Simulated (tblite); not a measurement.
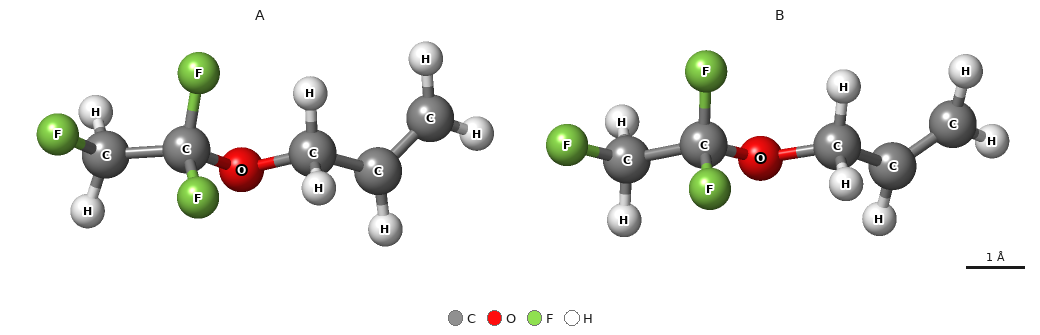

Two geometries of C$_{5}$H$_{7}$F$_{3}$O, drawn at one scale. One is the start of a relaxation, the other its converged end. The picture is a ball-and-stick view, seen at a tilt.

The calculation used GFN2-xTB geometry optimisation, gas phase in tblite. 

Question: Which one is relaxed?

Answer: Structure B is the relaxed one. The atom that moves furthest after the best rigid fit is an H atom (0.55 Å). Largest moves by element: H 0.55 Å, F 0.40 Å, O 0.30 Å, C 0.17 Å. Among the contacts that change: C–O 1.424 → 1.338 Å, C–F 1.407 → 1.359 Å, C–H 1.125 → 1.093 Å, C–C 1.347 → 1.319 Å. Among the angles between lasting bonds that change: C–O–C 103.2° → 115.7°, F–C–F 114.3° → 103.6°, C–C–H 115.7° → 108.9°. The energy falls by 15.0 kcal/mol in 86 geometry steps. Cost: 0.82 s on 1 thread of Arm Neoverse N1, with other jobs on the host.
